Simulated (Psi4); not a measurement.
**C3H6O (allyl alcohol): wB97X/cc-pVDZ**

Aim: the vertical singlet–triplet gap of C3H6O (allyl alcohol) at wB97X/cc-pVDZ, from 2 runs. 

The results are computed with Psi4 1.11.

2 further runs of the same task are left out: 2 set aside as unsound or not needed. Runs told in other sessions of the task aren't counted.

**1. The molecule**

The species is C3H6O (10 atoms), meant as a singlet with charge 0. SMILES: `C=CCO`. The shape is that of a PBE0-D4/def2-TZVP optimisation. This is one conformer, not always the lowest.

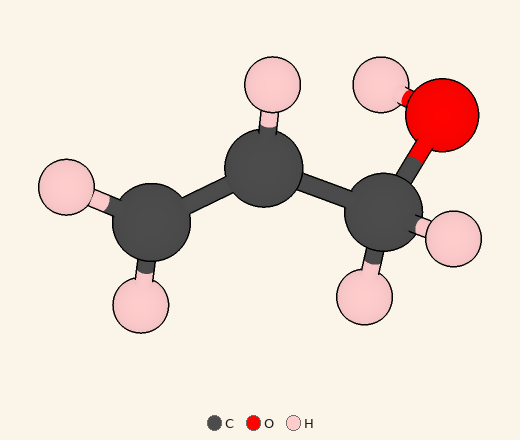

Viewed from a chosen angle; carbon dark grey, oxygen red, hydrogen pink.

**2. Energy and gradient at wB97X/cc-pVDZ**

File input.dat:

```
memory 2200 MB

molecule {
  0 1
  C
  C 1 R2
  C 2 R3 1 A3
  O 3 R4 2 A4 1 D4
  H 1 R5 2 A5 3 D5
  H 1 R6 5 A6 2 D6
  H 2 R7 1 A7 6 D7
  H 3 R8 4 A8 2 D8
  H 3 R9 8 A9 4 D9
  H 4 R10 3 A10 9 D10

  R2 = 1.325638
  R3 = 1.492104
  A3 = 124.08051
  R4 = 1.415285
  A4 = 112.14133
  D4 = 122.83752
  R5 = 1.086174
  A5 = 121.1993
  D5 = 0.82556
  R6 = 1.083904
  A6 = 116.93572
  D6 = -179.43807
  R7 = 1.088034
  A7 = 120.22077
  D7 = -1.07035
  R8 = 1.098678
  A8 = 111.50331
  D8 = 123.70064
  R9 = 1.093997
  A9 = 107.4994
  D9 = -114.98059
  R10 = 0.961193
  A10 = 107.66549
  D10 = -175.65266
  symmetry c1
}

set globals {
  basis                cc-pVDZ
  puream               true
  e_convergence        1e-09
  d_convergence        1e-08
  scf_type             pk
  dft_radial_points    99
  dft_spherical_points 590
}

e_tot, wfn = gradient("wb97x", return_wfn=True)
oeprop(wfn, "WIBERG_LOWDIN_INDICES", "MULLIKEN_CHARGES", "DIPOLE")
```

Run with:

```
$ psi4 input.dat output.dat -n 1
```

output.dat:

```text
[...]
  Running in c1 symmetry.
[...]
  Nuclear repulsion =  117.210426293818273
[...]
  Multiplicity = 1
[...]
  Nalpha       = 16
  Nbeta        = 16
[...]
    Number of basis functions: 86
[...]
   @RKS iter   1:  -192.91730974812486   -6.02978e-01   6.43984e-03 DIIS/ADIIS
[...]
   @RKS iter  12:  -193.07162570524918   -1.25056e-12   5.63407e-09 DIIS
[...]
  @RKS Final Energy:  -193.07162570524918
   => Energetics <=
    Nuclear Repulsion Energy =            117.2104262938182728
    One-Electron Energy =                -493.0804168166269505
    Two-Electron Energy =                 201.5553671818664725
    DFT Exchange-Correlation Energy =     -18.7570023643069668
    Empirical Dispersion Energy =           0.0000000000000000
    VV10 Nonlocal Energy =                  0.0000000000000000
    Total Energy =                       -193.0716257052491756
[...]
  -Total Gradient:
     Atom            X                  Y                   Z
    ------   -----------------  -----------------  -----------------
       1        0.000201550105    -0.000376930758     0.001647264347
       2        0.000105899577     0.000685447231    -0.001606154590
       3       -0.005604298954     0.000646896474    -0.002982489033
       4        0.002283072217    -0.000391761604    -0.004403759448
       5        0.000093435207     0.005781245232     0.003335795544
       6       -0.000016294709    -0.005689803568     0.003359597896
       7       -0.000255184411    -0.005336986736    -0.003227364901
       8        0.000886730782     0.004643839309     0.003793965362
       9        0.004265389303     0.000204270561    -0.002772096782
      10       -0.001957350026    -0.000159914569     0.002863635261
[...]
 Multipole Moments:
 ------------------------------------------------------------------------------------
     Multipole            Electronic (a.u.)      Nuclear  (a.u.)        Total (a.u.)
 ------------------------------------------------------------------------------------
 L = 1.  Multiply by 2.5417464519 to convert [e a0] to [Debye]
 Dipole X            :          0.9402726           -0.8684844            0.0717882
 Dipole Y            :         -0.2732344            0.3578813            0.0846469
 Dipole Z            :          1.8565493           -2.4099705           -0.5534212
 Magnitude           :                                                    0.5644410
[...]
  Mulliken Charges: (a.u.)
   Center  Symbol    Alpha    Beta     Spin     Total
       1     C     3.00101  3.00101  0.00000 -0.00203
       2     C     3.08050  3.08050  0.00000 -0.16099
       3     C     2.90703  2.90703  0.00000  0.18593
       4     O     4.13801  4.13801  0.00000 -0.27602
       5     H     0.48802  0.48802  0.00000  0.02397
       6     H     0.48197  0.48197  0.00000  0.03606
       7     H     0.49495  0.49495  0.00000  0.01011
       8     H     0.49784  0.49784  0.00000  0.00432
       9     H     0.47930  0.47930  0.00000  0.04140
      10     H     0.43138  0.43138  0.00000  0.13724
[...]
```

Wall time 56 s (1 thread of Intel Xeon Platinum 8259CL at 2.50GHz (Skylake/Cascade Lake), shared host); peak memory 1.1 GiB.

**3. The triplet**

File input.json:

```json
{
 "schema_name": "qcschema_input",
 "schema_version": 1,
 "molecule": {
  "schema_name": "qcschema_molecule",
  "schema_version": 2,
  "symbols": ["C", "C", "C", "O", "H", "H", "H", "H", "H", "H"],
  "geometry": [-2.06807848, 1.7905155, 1.07001962, 0.26798206, 0.93930727, 0.7638273, 0.89807344, -1.6435893, -0.17540438, 2.43574359, -1.57355605, -2.3625545, -3.6935642, 0.605147, 0.66289703, -2.44817799, 3.68443682, 1.7512281, 1.87449493, 2.1576137, 1.16673581, -0.84648392, -2.71969384, -0.5057474, 2.0037333, -2.67048537, 1.23773282, 1.57627725, -0.56967684, -3.6086777],
  "molecular_charge": 0,
  "molecular_multiplicity": 3,
  "fix_symmetry": "c1"
 },
 "driver": "gradient",
 "model": {
  "method": "wb97x",
  "basis": "cc-pVDZ"
 },
 "keywords": {
  "reference": "uks",
  "puream": true,
  "e_convergence": 1e-09,
  "d_convergence": 1e-08,
  "scf_type": "pk",
  "dft_radial_points": 99,
  "dft_spherical_points": 590,
  "maxiter": 100
 }
}
```

Run with:

```
$ psi4 --qcschema input.json -n 1 --memory 2200MB
```

stdout:

```text
[...]
  Running in c1 symmetry.
[...]
  Nuclear repulsion =  117.210421654866792
[...]
  Multiplicity = 3
[...]
  Nalpha       = 17
  Nbeta        = 15
[...]
    Number of basis functions: 86
[...]
   @UKS iter   1:  -192.60915729863677   -2.94826e-01   7.11012e-03 ADIIS/DIIS
[...]
   @UKS iter  19:  -192.90402562810843   -2.81375e-12   5.86736e-09 DIIS
[...]
   @S^2 Observed:                2.007778347E+00
[...]
  @UKS Final Energy:  -192.90402562810843
   => Energetics <=
    Nuclear Repulsion Energy =            117.2104216548667921
    One-Electron Energy =                -492.8532095931554409
    Two-Electron Energy =                 201.5335569412991390
    DFT Exchange-Correlation Energy =     -18.7947946311189575
    Empirical Dispersion Energy =           0.0000000000000000
    VV10 Nonlocal Energy =                  0.0000000000000000
    Total Energy =                       -192.9040256281084282
  UHF NO Occupations:
  HONO-2 :   15  A 1.9985650
  HONO-1 :   16  A 1.0000000
[...]
 Multipole Moments:
 ------------------------------------------------------------------------------------
     Multipole            Electronic (a.u.)      Nuclear  (a.u.)        Total (a.u.)
 ------------------------------------------------------------------------------------
 L = 1.  Multiply by 2.5417464519 to convert [e a0] to [Debye]
 Dipole X            :          1.6286933           -2.1194046           -0.4907113
 Dipole Y            :         -0.5466629            0.8353506            0.2886877
 Dipole Z            :         -1.1898622            1.2249965            0.0351343
 Magnitude           :                                                    0.5704144
[...]
  -Total Gradient:
     Atom            X                  Y                   Z
    ------   -----------------  -----------------  -----------------
       1        0.191848871952    -0.069268192166    -0.026573425350
       2       -0.192952741550     0.075555217555     0.028272705542
       3        0.002452083946    -0.014907203844    -0.002902516135
       4       -0.008377726568     0.005535480415     0.002940271082
       5        0.005560998077     0.001005979226     0.000968755152
       6        0.003312106255    -0.003977037400    -0.002122060410
       7       -0.005036020132    -0.001226187763     0.000998825263
       8        0.005508105205     0.003959857993     0.000721026935
       9       -0.004453260605     0.006041560089    -0.003447645390
      10        0.002147938668    -0.002714995357     0.001137573721
[...]
```

Run time: 97 s. Hardware: 1 thread of Intel Xeon Platinum 8259CL at 2.50GHz (Skylake/Cascade Lake), shared host; peak memory 1.1 GiB.

**4. What came out**

Level: wB97X/cc-pVDZ.

| quantity | value |
| --- | --- |
| singlet: total energy | -193.07163 Eh |
| singlet: dipole moment | 1.43 D |
| singlet: HOMO energy | -9.87 eV |
| singlet: LUMO energy | 2.53 eV |
| singlet: HOMO–LUMO gap | 12.40 eV |
| singlet: largest force on an atom | 0.343 eV/Å |
| triplet: total energy | -192.90403 Eh |
| triplet: dipole moment | 1.45 D |
| triplet: HOMO energy (highest over α and β) | -5.48 eV |
| triplet: LUMO energy (lowest over α and β) | -2.07 eV |
| triplet: ⟨S²⟩ | 2.008 |
| triplet: largest force on an atom | 10.754 eV/Å |
| vertical energy of the triplet above the singlet | 4.561 eV |

What this shows: At this shape the triplet lies 4.56 eV (440 kJ/mol) above the singlet. The largest force (singlet) is 0.34 eV/Å: the shape isn't a stationary point for this species at this level. Mulliken charges (singlet) run from -0.28 on O4 to +0.19 on C3; they depend strongly on the basis.
